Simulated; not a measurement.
# Run report: GaNH₃Cl, nudged elastic band

GaNH₃Cl, computed with RKS PBE-D4/def2-TZVP.

One setting was made poor on purpose. It belongs to a series of runs on one base structure; here: band between the two ends.

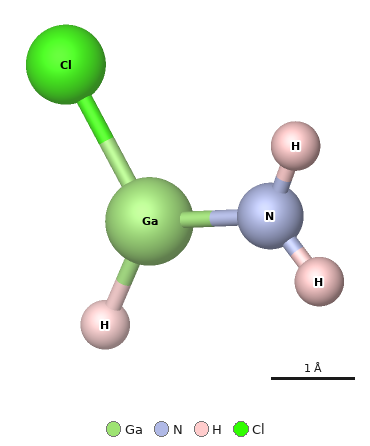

The starting structure (ball-and-stick view, seen at a tilt). Sticks mark near contacts. Bond lengths as drawn: Cl–Ga 2.16 Å, Ga–H 1.55 Å, Ga–N 1.81 Å and H–N 1.01 Å.

Summary

| quantity | value |
| --- | --- |
| outcome | converged |
| highest image above the start | 0.853 eV |
| highest image above the end | 1.139 eV |
| hardware | 4 threads of Intel Xeon @ 2.50GHz (Skylake/Cascade Lake), 32 GiB of memory available, shared host |
| wall time | 42 s (CPU time 2.4 min) |
| peak memory | 0.25 GiB |

A deliberately poor setting: few images. Whether the highest image is a saddle point, and of what order, was not checked.

Input
```yaml
crystal:
  periodic: [false, false, false]
  atoms:
    - { symbol: Ga, position_ang: [0.657483, 0.04116, 0.024871] }
    - { symbol: "N", position_ang: [0.950076, -0.030194, 1.813467] }
    - { symbol: H, position_ang: [0.199397, -0.116034, 2.489615] }
    - { symbol: H, position_ang: [1.867728, 0.011213, 2.24172] }
    - { symbol: H, position_ang: [1.745408, 0.173737, -1.075831] }
    - { symbol: Cl, position_ang: [-1.436891, -0.079883, -0.506142] }
basis:
  gaussian: { orbitals: def2-TZVP }
hamiltonian:
  xc: pbe
  dispersion: d4
neb:
  order_check: false
  images: 2
  f_tol: 0.05
  max_iterations: 60
  climbing: false
  final_atoms:
    - { symbol: Ga, position_ang: [0.25144621, -1.09262078, -0.67683653] }
    - { symbol: "N", position_ang: [1.29462605, 0.14506388, 1.16549363] }
    - { symbol: H, position_ang: [0.44340705, 0.60432473, 1.50638159] }
    - { symbol: H, position_ang: [1.68620183, -0.41614887, 1.92601482] }
    - { symbol: H, position_ang: [1.98102159, 0.86259473, 0.91959352] }
    - { symbol: Cl, position_ang: [-1.67350173, -0.10321469, 0.14705296] }
  initial_path:
    images:
      - { positions_ang: [[0.657483, 0.04116, 0.024871], [0.950076, -0.030194, 1.813467], [0.199397, -0.116034, 2.489615], [1.867728, 0.011213, 2.24172], [1.745408, 0.173737, -1.075831], [-1.436891, -0.079883, -0.506142]] }
      - { positions_ang: [[0.21991285, 0.01925552, 0.00771844], [1.24144898, -0.01555837, 1.68211488], [0.40533567, -0.22496347, 2.25884224], [2.13220007, 0.17432019, 2.18017139], [1.7546958, 0.05768584, -0.22350311], [-1.77039237, -0.01074072, -0.91764384]] }
      - { positions_ang: [[0.08456726, -0.35867141, -0.22618407], [1.35629899, 0.04286093, 1.46612376], [0.48667235, 0.0151561, 1.93109777], [2.07169135, 0.03186624, 2.07493633], [1.83323366, 0.28730508, 0.4416384], [-1.84926261, -0.01851795, -0.69991219]] }
      - { positions_ang: [[0.25144621, -1.09262078, -0.67683653], [1.29462605, 0.14506388, 1.16549363], [0.44340705, 0.60432473, 1.50638159], [1.68620183, -0.41614887, 1.92601482], [1.98102159, 0.86259473, 0.91959352], [-1.67350173, -0.10321469, 0.14705296]] }
```

Launched with:
```bash
dft run input.yaml --threads 4 --pin off --max-ram 5120MiB --backend cpu --events-out ev --progress --plain --runs-dir out
```

Log
```
Engine: dft, x86_64-unknown-linux-gnu
Functional definition: PBE
  parameter kappa = 0.804
  parameter beta = 0.06672455060314922
  exchange = pbe_x(kappa = kappa, mu = beta*pi^2/3)
  correlation = pbe_c(beta = beta)
911 factors; their error is unknown
mean field evaluation 1: about -66415.9587 eV, gradient 8.3e1 eV
mean field evaluation 2: about -66353.1855 eV, gradient 1.6e2 eV
mean field evaluation 4: about -66427.2146 eV, gradient 1.7e1 eV
mean field evaluation 8: about -66427.6925 eV, gradient 1.1e-1 eV
mean field evaluation 16: about -66427.6747 eV, gradient 3.1e-3 eV
mean field -66427.67465736 eV, -2441.1720173631 hartree, gradient 4.3e-5 eV, S^2 0.000000; 0 other end points of the search recorded, 0 dependent functions left out
the calculation of the forces begins
reference -66427.67469387 eV, -2441.1720187045 hartree; 29, 29 occupied and 105, 105 virtual orbitals, 911 factors
911 factors; their error is unknown
mean field evaluation 32: about -66427.9497 eV, gradient 2.1e-2 eV
mean field -66427.94967670 eV, -2441.1821241371 hartree, gradient 9.1e-6 eV, S^2 0.000000; 0 other end points of the search recorded, 0 dependent functions left out
[... from here on the field's lines of each further geometry are left out, up to the last ...]
NEB iter   1: max|band force component| = 4.321e0 eV/Å  barrier→ = 3.1084 eV  barrier← = 3.3943 eV  Δτ_max = 0.1978 Å  (120 SCF iters)
NEB iter   2: max|band force component| = 1.972e0 eV/Å  barrier→ = 1.8749 eV  barrier← = 2.1608 eV  Δτ_max = 0.2000 Å  (72 SCF iters)
NEB iter   3: max|band force component| = 1.451e0 eV/Å  barrier→ = 1.4569 eV  barrier← = 1.7429 eV  Δτ_max = 0.1983 Å  (69 SCF iters)
NEB iter   4: max|band force component| = 8.353e-1 eV/Å  barrier→ = 1.2622 eV  barrier← = 1.5481 eV  Δτ_max = 0.1665 Å  (72 SCF iters)
NEB iter   5: max|band force component| = 3.093e-1 eV/Å  barrier→ = 1.1191 eV  barrier← = 1.4050 eV  Δτ_max = 0.1261 Å  (59 SCF iters)
NEB iter   6: max|band force component| = 4.369e-1 eV/Å  barrier→ = 1.0120 eV  barrier← = 1.2980 eV  Δτ_max = 0.0627 Å  (61 SCF iters)
NEB iter   7: max|band force component| = 3.437e-1 eV/Å  barrier→ = 0.9587 eV  barrier← = 1.2447 eV  Δτ_max = 0.0607 Å  (59 SCF iters)
NEB iter   8: max|band force component| = 2.375e-1 eV/Å  barrier→ = 0.9069 eV  barrier← = 1.1929 eV  Δτ_max = 0.1038 Å  (60 SCF iters)
NEB iter   9: max|band force component| = 1.599e-1 eV/Å  barrier→ = 0.8280 eV  barrier← = 1.1139 eV  Δτ_max = 0.0393 Å  (60 SCF iters)
NEB iter  10: max|band force component| = 6.284e-2 eV/Å  barrier→ = 0.8474 eV  barrier← = 1.1334 eV  Δτ_max = 0.0266 Å  (59 SCF iters)
NEB iter  11: max|band force component| = 5.566e-2 eV/Å  barrier→ = 0.8481 eV  barrier← = 1.1341 eV  Δτ_max = 0.0092 Å  (60 SCF iters)
the calculation of the forces begins
reference -66426.99090537 eV, -2441.1468899409 hartree; 29, 29 occupied and 105, 105 virtual orbitals, 911 factors
911 factors; their error is unknown
mean field evaluation 288: about -66426.8240 eV, gradient 2.0e-5 eV
mean field -66426.82402788 eV, -2441.1407573060 hartree, gradient 4.3e-5 eV, S^2 0.000000; 1 other end points of the search recorded, 0 dependent functions left out
the calculation of the forces begins
reference -66426.82406348 eV, -2441.1407586145 hartree; 29, 29 occupied and 105, 105 virtual orbitals, 911 factors
NEB iter  12: max|band force component| = 2.122e-2 eV/Å  barrier→ = 0.8529 eV  barrier← = 1.1389 eV  Δτ_max = 0.0000 Å  (141 SCF iters)
```

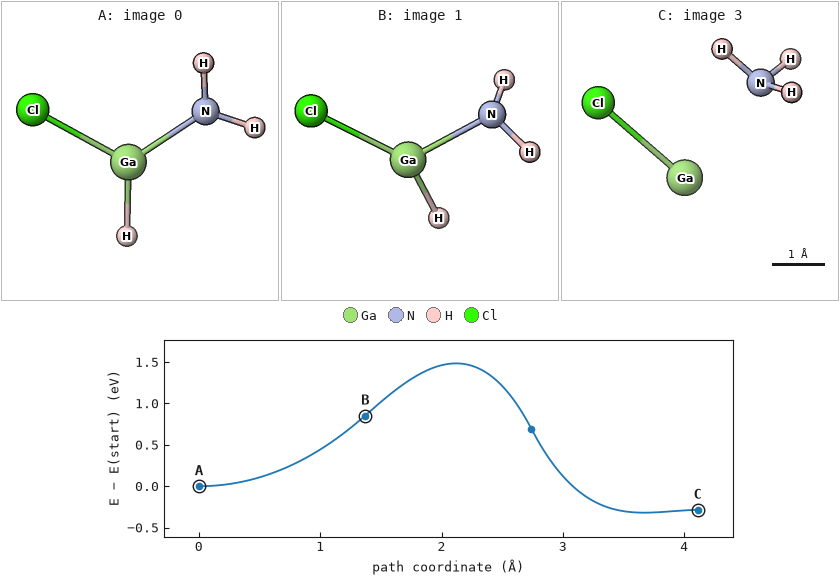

Images of the last band (counted from 0; ball-and-stick, seen at a tilt) above the energy along the path; the line is a cubic interpolation that uses the forces. The highest image is number 1, 0.853 eV above the start and 1.139 eV above the end; the end lies 0.286 eV below the start. The path is 4.11 Å long. The band converged in 12 iterations.

```
Total energy: -66426.93376653 eV, -2441.1447901272 hartree
Atom 0 at     0.453960    -0.028322     0.005308 Å, force     0.075077     0.335425     0.708218 eV/Å
Atom 1 at     0.822707    -0.336611     1.807778 Å, force    -0.303634    -0.338249     0.377702 eV/Å
Atom 2 at     0.608842     0.480770     2.384993 Å, force    -0.199988    -0.243838     0.191692 eV/Å
Atom 3 at     1.832566    -0.492349     1.875287 Å, force    -0.041432     0.186143     0.057779 eV/Å
Atom 4 at     1.811609     0.629836    -0.337234 Å, force     0.187816     0.029210    -1.279799 eV/Å
Atom 5 at    -1.546483    -0.253325    -0.748432 Å, force     0.282160     0.031310    -0.055593 eV/Å
Dipole moment:     0.360175     0.182845    -0.003421 e Å
this run last wrote the band of iteration 12 to [file]
```

The last band as extended XYZ (Å, eV, eV/Å)
```
6
Properties=species:S:1:pos:R:3:forces:R:3 image=0 energy=-66427.78664
Ga    0.6575    0.0412    0.0249   -0.0002  -0.0016  -0.0020
N     0.9501   -0.0302    1.8135   -0.0007   0.0003   0.0012
H     0.1994   -0.1160    2.4896    0.0003  -0.0009  -0.0009
H     1.8677    0.0112    2.2417    0.0003   0.0011   0.0003
H     1.7454    0.1737   -1.0758    0.0003   0.0002   0.0005
Cl   -1.4369   -0.0799   -0.5061    0.0001   0.0009   0.0009
6
Properties=species:S:1:pos:R:3:forces:R:3 image=1 energy=-66426.93373
Ga    0.4540   -0.0283    0.0053    0.0751   0.3354   0.7082
N     0.8227   -0.3366    1.8078   -0.3036  -0.3382   0.3777
H     0.6088    0.4808    2.3850   -0.2000  -0.2438   0.1917
H     1.8326   -0.4923    1.8753   -0.0414   0.1861   0.0578
H     1.8116    0.6298   -0.3372    0.1878   0.0292  -1.2798
Cl   -1.5465   -0.2533   -0.7484    0.2822   0.0313  -0.0556
6
Properties=species:S:1:pos:R:3:forces:R:3 image=2 energy=-66427.09232
Ga    0.3653   -0.4140   -0.5616   -0.1279  -0.8458  -1.5255
N     1.1518    0.0394    1.4614    0.8085   0.7645  -0.9629
H     0.7709    0.6837    2.1723    0.2182   0.1661  -0.4275
H     1.8749   -0.5363    1.8947    0.0636  -0.2327   0.0493
H     1.6507    0.4887    0.5695   -0.3695   0.0521   2.6180
Cl   -1.8305   -0.2614   -0.5485   -0.5929   0.0957   0.2487
6
Properties=species:S:1:pos:R:3:forces:R:3 image=3 energy=-66428.07260
Ga    0.2514   -1.0926   -0.6768   -0.0092   0.0053   0.0053
N     1.2946    0.1451    1.1655    0.0063   0.0055   0.0271
H     0.4434    0.6043    1.5064    0.0134  -0.0027  -0.0136
H     1.6862   -0.4161    1.9260   -0.0007   0.0105  -0.0207
H     1.9810    0.8626    0.9196   -0.0161  -0.0140   0.0073
Cl   -1.6735   -0.1032    0.1471    0.0064  -0.0045  -0.0053
```
